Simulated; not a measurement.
# Wannier-function calculation of LuBi

LuBi (Fm-3m, 2 atoms in the cell), computed with maximally localised Wannier functions of r2SCAN bands, plane waves, PAW, no spin polarisation.

The structure was built on a prototype by a generator. The geometry comes from this level: r2SCAN. It belongs to a series of runs on one base structure; here: metal d. Figures and captions count atoms from 1; the log counts them from 0 in places.

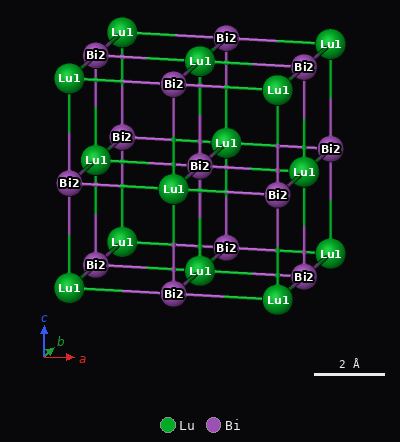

**Figure 1.** The structure (ball-and-stick view of the cell 4 times as large as that of the calculation, set on its symmetry axes, seen slightly off an axis; atoms are numbered from 1 in the order of the input). An atom can appear more than once, as a periodic image. Near neighbours in the periodic cell (some may lie outside the picture): Lu has 6 Bi at 3.10 Å; Bi has 6 Lu at 3.10 Å.

### The input
```yaml
crystal:
  lattice:
    - [0.0, 3.1018917077, 3.1018917077]
    - [3.1018917077, 0.0, 3.1018917077]
    - [3.1018917077, 3.1018917077, 0.0]
  atoms:
    - { symbol: Lu, position: [0.0, 0.0, 0.0] }
    - { symbol: Bi, position: [0.5, 0.5, 0.5] }
kpoints:
  mp_grid: { grid: [6, 6, 6] }
  band_path:
    path:
      - [[0.0, 0.0, 0.0], [0.5, 2.951665462367e-35, 0.5], [0.625, 0.25, 0.625]]
      - [[0.375, 0.375, 0.75], [0.0, 0.0, 0.0], [0.5, 0.5, 0.5], [0.5, 0.25, 0.75], [0.5, 2.951665462367e-35, 0.5]]
    npoints: 10
hamiltonian:
  xc: r2scan
scf:
  occupations: { method: fermi_dirac, width: 0.02 }
  n_extra_bands: 6
output:
  forces: false
  stress: false
  eigenvalues: true
  wannier:
    kmesh: [6, 6, 6]
    projections: [{ species: Lu, l: d, shell: 5 }]
    minimise: true
    write_hr: true
    conv_tol: 1.0e-08
    max_iter: 3000
  write_density: true
  write_potential: true
  elf: true
  volumetric_format: npy
```

### File wannier.win
```
! dft wannier90 interface
! projections by site (counted from 0) and shell: 0 5D
! states of the run's bands (counted from 1): combinations of 18-26
! their least projectability: 0.3563
num_bands = 5
num_wann  = 5
num_iter  = 2000
conv_tol = 1e-8
conv_window = 5
guiding_centres = true
write_hr = true

begin unit_cell_cart
Ang
                      0.0             3.1018917077             3.1018917077
             3.1018917077                      0.0             3.1018917077
             3.1018917077             3.1018917077                      0.0
end unit_cell_cart

begin atoms_frac
Lu                       0.0                      0.0                      0.0
Bi                       0.5                      0.5                      0.5
end atoms_frac

mp_grid = 6 6 6
```

Command:
```bash
dft run input.yaml --threads 4 --pin off --max-ram 3686MiB --backend cpu --events-out ev --progress --plain --runs-dir out
```

### Output
```
Lu: projections on atomic orbitals take those of the free atom [Kr 4d10] 4f14 5s2 5p6 5d1 6s2, of charge +0.00 (hamiltonian.pseudopotentials.projection_atoms); the dataset's partial waves leave at most 5.1e-5 of an orbital's norm unspanned inside its sphere
scf.n_extra_bands = 6 over 20 filled bands (N_el = 40.0): the run solves 26 bands
Engine: dft, x86_64-unknown-linux-gnu
Pseudopotentials: kind: paw
Pseudopotential: Lu, paw, valence charge 25, recommended cutoff 500 eV (meta_gga), Lu.paw
Pseudopotential: Bi, paw, valence charge 15, recommended cutoff 500 eV (meta_gga), Bi.paw
Functional definition: r2SCAN
  parameter k0 = 0.174
  parameter k1 = 0.065
  parameter a1 = 4.9479
  exchange = r2scan_x(k0 = k0, k1 = k1, a1 = a1)
  correlation = r2scan_c
Crystal: 2 atoms, lattice volume = 59.691 Å³
Basis set: ecut = 500 eV, 1459 PW (Γ), exchange–correlation on 128×128×128 points (64 copies of the dense FFT grid, shifted against one another)
Bands: 26, of which v1, the nominal top of the filled ones, is band 20 counted from 1 (19 counted from 0)
Symmetry: 48 space group operations
Space group: Fm-3m (ITA 225), of the structure as read, at distance tolerance 3.9e-5 Å
k-points: 16 of 216
Non-local potential: Lu, projectors of the file, l = 0: 3, l = 1: 2, l = 2: 2, l = 3: 3
Non-local potential: Bi, projectors of the file, l = 0: 2, l = 1: 2, l = 2: 2, l = 3: 2
PAW form: soft (Blöchl's): semilocal exchange-correlation on the pseudo side does not see the compensation charge
PAW frozen core: Lu, regenerated for the run's functional (the file was generated under x = pbe(κ = 0.804, μ = 0.2195149727645171), c = pbe(β = 0.06672455060314922))
PAW frozen core: Bi, regenerated for the run's functional (the file was generated under x = pbe(κ = 0.804, μ = 0.2195149727645171), c = pbe(β = 0.06672455060314922))
PAW one-centre angular grid: Lu, 974 points (default); XC on 160 Gauss nodes
PAW one-centre angular grid: Bi, 590 points (default); XC on 160 Gauss nodes
Initial density: superposition of atomic densities (neutral atoms: chi_scale 0, normalization atom), corrected by the library's trained network
Initial wavefunctions: pseudopotential atomic-orbital guess
Functional: x = r2scan, c = r2scan; τ floored in thin density (d = 2e-4 eV/Å³)
SCF iter   1: F=—  HF=-27156.599279 eV  |F-HF|=—  |Δ(HF+E_count)|=         —  Δρ=6.63e-3  dr2=2.40e-2  dr2_τ=1.25e-2  ethr=1.77e-3  ⟨swp⟩=5.1  Hψ=1887  notcnv=0
preconditioner: auto → none  [insulator: Δε(μ)=0.302 eV  Ē_g=17.484 eV  σ=0.020 eV  W_gap=1.00  n_scr=14 (ndim 8)  ℏωp=29.6 eV  f_vac=0.000  D(μ)=0.00/eV (n_scr^D=0)  ε∞_Penn≈3.9]
SCF iter   2: F=—  HF=-27156.604138 eV  |F-HF|=—  |Δ(HF+E_count)|=   4.86e-3  Δρ=4.63e-3  dr2=8.25e-3  dr2_τ=2.06e-3  ethr=6.00e-5  ⟨swp⟩=4.1  Hψ=1245  notcnv=0  defer=23
SCF iter   3: F=—  HF=-27156.600132 eV  |F-HF|=—  |Δ(HF+E_count)|=   4.01e-3  Δρ=2.00e-3  dr2=1.05e-3  dr2_τ=1.91e-4  ethr=2.06e-5  ⟨swp⟩=3.2  Hψ=856  notcnv=0  defer=23
SCF iter   4: F=—  HF=-27156.600457 eV  |F-HF|=—  |Δ(HF+E_count)|=   3.26e-4  Δρ=9.11e-4  dr2=2.04e-4  dr2_τ=1.97e-5  ethr=2.61e-6  ⟨swp⟩=2.0  Hψ=919  notcnv=0  defer=23
SCF iter   5: F=—  HF=-27156.600602 eV  |F-HF|=—  |Δ(HF+E_count)|=   1.45e-4  Δρ=1.44e-4  dr2=4.37e-6  dr2_τ=5.08e-7  ethr=5.10e-7  ⟨swp⟩=2.0  Hψ=560  notcnv=0  defer=23
SCF iter   6: F=—  HF=-27156.600624 eV  |F-HF|=—  |Δ(HF+E_count)|=   2.21e-5  Δρ=2.30e-5  dr2=1.43e-7  dr2_τ=1.96e-8  ethr=1.09e-8  ⟨swp⟩=2.0  Hψ=709  notcnv=0  defer=23
SCF iter   7: F=-27156.600624 eV  HF=-27156.600624 eV  |F-HF|=1.25e-8  |Δ(HF+E_count)|=   1.34e-7  Δρ=3.39e-6  dr2=4.20e-9  dr2_τ=2.27e-10  ethr=2.50e-10  ⟨swp⟩=10.1  Hψ=1908  notcnv=0
SCF 1 converged in 7 iterations: F = -27156.600624 eV  dr2 = 4.20e-9
  greatest PAW one-centre occupation: 0.996 electrons in one spin orbital (limit 2), on the Lu atom at site 0 (counted from 0), in its partial waves of l = 0
NSCF: frozen V_eff on 62 k-points
NSCF: frozen V_eff on 19 k-points
the Wannier pass solved 19 of the 216 points of its mesh, and has the states at the others by symmetry: states obtained by the crystal's operations at points that were solved too leave a residual of 7.49e-13 eV (read by the count's bands and the next), within 4.17e-6 eV
NSCF: frozen V_eff on 19 k-points
the Wannier pass solved 19 of the 216 points of its mesh, and has the states at the others by symmetry: states obtained by the crystal's operations at points that were solved too leave a residual of 6.42e-13 eV (read by the count's bands and the next), within 4.17e-6 eV
NSCF: frozen V_eff on 19 k-points
the Wannier pass solved 19 of the 216 points of its mesh, and has the states at the others by symmetry: states obtained by the crystal's operations at points that were solved too leave a residual of 6.71e-13 eV (read by the count's bands and the next), within 4.17e-6 eV
SCF converged after 7 iterations
Free energy (F): -27156.600624 eV
Harris-Foulkes:  -27156.600624 eV  (|F-HF|=1.25e-8)
Internal energy: -27156.600616 eV  (E = F + TS)
E sigma→0 (E₀):  -27156.600620 eV
Entropy (-TS):   -0.000008 eV (-0.004 meV/atom)
Fermi energy:    12.651378 eV
--- Per-component energies (eV) ---
  E_band       = -127.445188
  E_kinetic    = 721.762767
  E_local      = -8594.863168  (includes V_loc(G=0)·N_el)
  E_nonlocal   = 1128.242654
  E_hartree    = 3485.645115
  E_xc         = -354.729337
  E_vxc        = -447.593590  (∫ρ·V_xc dr)
  E_paw        = -18072.860247  (= ΣΔE_a)
  E_vpaw       = 67.169663  (= ΣTr[D̂ρ^β])
  E_aug_tail   = -0.000278  (compensation charges beyond the density's cutoff)
  E_vtau       = 26.544549  (kinetic-family band-sum trace: ∫τ·v_τ [+ j·A + Jᵃ·Aᵃ] dr)
  E_ewald      = -5471.351192
  E_core_change = 1.553070  (= ΣΔE_core)
  E_smearing   = -0.000008  (= −TS)
  E_closure    = -0.000000  (closes the sum)
  Σ components = -27156.600624   (vs F -27156.600624, Δ=0.00e0)
--- Band table (eV; the first three rows and the last of 16) ---
  k-point 0: bands = ["-46.0007", "-16.0054", "-16.0054", "-16.0054", "-10.1013", "-10.1013", "-10.0351", "-10.0351", "-10.0351", "0.5622", "6.8616", "6.8616", "6.8616", "6.8763", "6.8986", "6.8986", "6.8986", "13.4820", "13.4820", "13.4820", "14.0842", "14.0842", "14.0842", "14.7778", "14.7778", "15.3793"]
  k-point 1: bands = ["-46.0005", "-16.0183", "-16.0100", "-16.0100", "-10.0920", "-10.0920", "-10.0328", "-10.0315", "-10.0315", "0.8309", "6.8611", "6.8692", "6.8692", "6.8788", "6.8953", "6.8953", "6.8989", "11.0256", "12.2078", "12.2078", "14.3928", "14.4794", "14.4794", "16.3895", "16.3895", "17.6654"]
  k-point 2: bands = ["-46.0000", "-16.0438", "-16.0193", "-16.0193", "-10.0737", "-10.0737", "-10.0282", "-10.0241", "-10.0241", "1.4790", "6.8703", "6.8843", "6.8851", "6.8851", "6.8901", "6.8901", "6.8994", "8.6683", "11.1132", "11.1132", "14.7874", "15.2507", "15.2507", "17.7093", "18.4982", "18.4982"]
  k-point 15: bands = ["-45.9996", "-16.0389", "-16.0299", "-16.0276", "-10.0999", "-10.0762", "-10.0347", "-10.0175", "-10.0098", "1.8776", "6.8750", "6.8766", "6.8838", "6.8882", "6.8891", "6.8903", "6.8987", "9.3838", "10.1828", "10.3146", "14.2759", "15.1389", "16.0721", "16.6118", "16.8166", "18.4290"]
Wannier search: line search 1 of at most 3000: gauge-dependent spread (as the search counts it) 0.7618048 Å², largest recent change 6.9e-2 Å² and fall left 5.3e-5 Å² against conv_tol 1.0e-8 Å², 0 stops escaped
```

### File rho_z.tsv
```
# z_ang	rho[e/angstrom^3]
# format = dft-planar-average/11
# lattice	0.000000000	3.101891708	3.101891708
# lattice	3.101891708	0.000000000	3.101891708
# lattice	3.101891708	3.101891708	0.000000000
# sites	2
# site	71	0.000000000	0.000000000	0.000000000
# site	83	3.101891708	3.101891708	3.101891708
0.000000	1.715417e0
0.137086	1.610014e0
0.274171	1.339119e0
0.411257	1.004954e0
0.548342	7.019539e-1
0.685428	4.780860e-1
0.822513	3.388237e-1
0.959599	2.683708e-1
1.096684	2.478655e-1
1.233770	2.680851e-1
1.370855	3.246805e-1
1.507941	4.078912e-1
1.645026	5.035221e-1
1.782112	5.966426e-1
1.919198	6.745878e-1
2.056283	7.268856e-1
2.193369	7.453365e-1
2.330454	7.268856e-1
2.467540	6.745878e-1
2.604625	5.966426e-1
2.741711	5.035221e-1
2.878796	4.078912e-1
3.015882	3.246805e-1
3.152967	2.680851e-1
3.290053	2.478655e-1
3.427139	2.683708e-1
3.564224	3.388237e-1
3.701310	4.780860e-1
3.838395	7.019539e-1
3.975481	1.004954e0
4.112566	1.339119e0
4.249652	1.610014e0
```

### File wannier.spreads.toml
```
omega_i_ang2 = 24.0283096150418
omega_d_ang2 = 0.000000000000000000000000002965855218917197
omega_od_ang2 = 0.7617453408622334
omega_total_ang2 = 24.790054955904033
least_projectability = 0.35626000030440924
b_vectors_match_mmn = true
n_iter = 8
converged = true
rejected_fitted_steps = 0

[[wannier]]
r = [-0.0000000000000013608620170944358, 0.000000000000000925973108678912, 0.0000000000000009065687145163031]
spread = 4.29896273881234

[[wannier]]
r = [0.0000000000000025422766763602973, 0.000000000000000008046199031185068, -0.00000000000000039797520636209535]
spread = 4.299010568816647

[[wannier]]
r = [-0.0000000000000017204219026897588, -0.000000000000002625433478018984, -0.0000000000000005119389490746267]
spread = 4.299010568926116

[[wannier]]
r = [0.000000000000001946736102908142, 0.000000000000001372532173904502, 0.0000000000000004078368670582485]
spread = 5.946381995585575

[[wannier]]
r = [-0.0000000000000013487229337309039, 0.0000000000000004626463149720001, 0.0000000000000008722484163611181]
spread = 5.946689083763483

[[curvature_check]]
after_line_search = 8
omega_tilde_before_ang2 = 0.7617453408622334
krylov_steps = 30
lowest_ritz_value_ang2 = 2.4977003793164007e-6
residual_ang2 = 5.810250672696211e-15
settled = true
outcome = "no-negative-curvature"
```

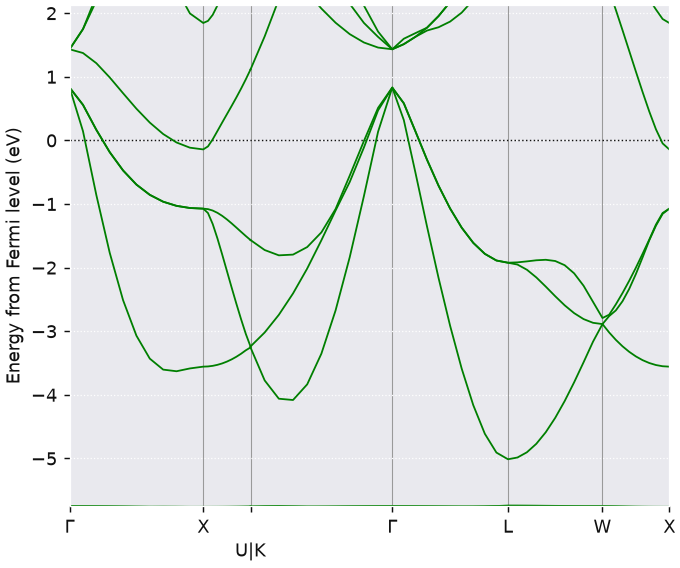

**Figure 2.** Band structure along Γ–X–U|K–Γ–L–W–X, with energies from the Fermi level. Bands cross the Fermi level: a metal at this level of theory.

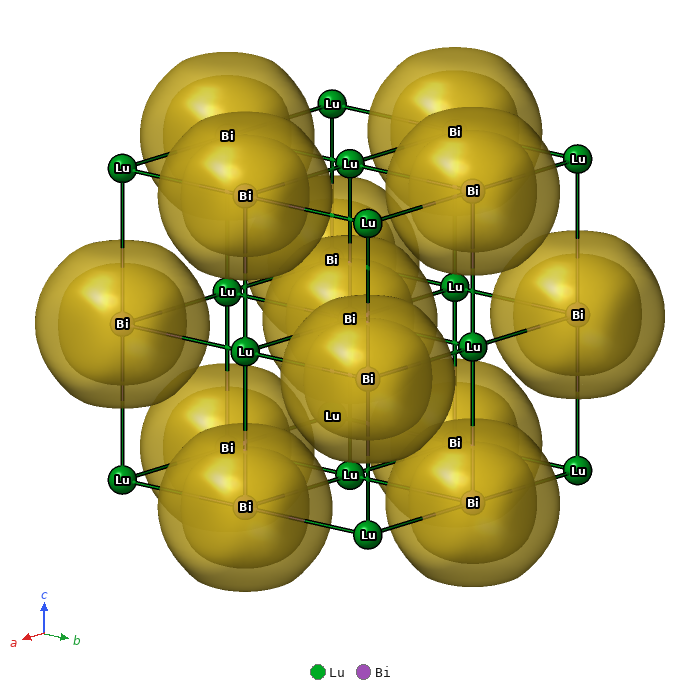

**Figure 3.** Isosurface of the electron localisation function at 0.5 (yellow), seen at an oblique angle. Core shells and regions of very low density are left out. Sticks mark near contacts. The outline is the cell set on symmetry axes. Profiles from the grid: Lu–Bi (3.10 Å): the ELF is about 0.50 at the midpoint. Core electrons are frozen (PAW), so the fields are smoothed inside the atomic spheres.

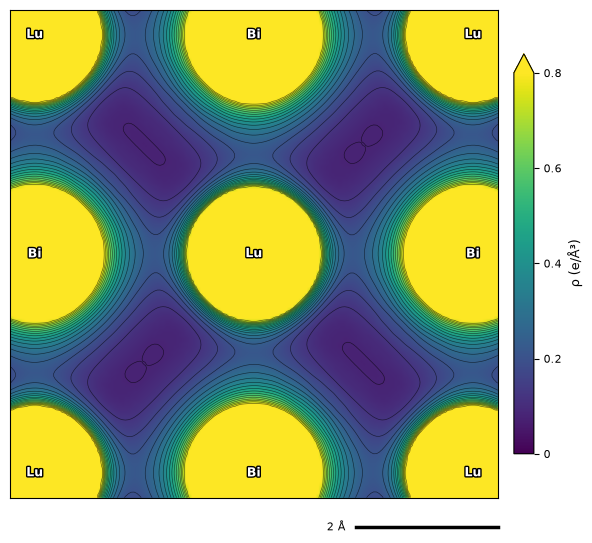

**Figure 4.** Valence pseudo-density on the (001) plane of the conventional cell. Lu–Bi (3.10 Å): ρ at the midpoint is about 0.24 e/Å³. Away from the nuclei the density in this plane falls to 0.07 e/Å³ at its lowest.

### Results in brief

| quantity | value |
| --- | --- |
| outcome | converged |
| space group (tolerance 0.01 Å) | Fm-3m (225) |
| electrons treated | 40 |
| free energy | −27156.6006 eV |
| total spread of the Wannier functions | 24.790 Å² |
| Fermi energy | 12.651 eV |
| band gap | none (metallic) |
| hardware | 4 threads of Intel Xeon @ 2.50GHz (Skylake/Cascade Lake), 32 GiB of memory available, shared host |
| wall time | 6.4 s (CPU time 23 s) |
| peak memory | 0.66 GiB |

Spin–orbit coupling is left out, which matters for Bi.
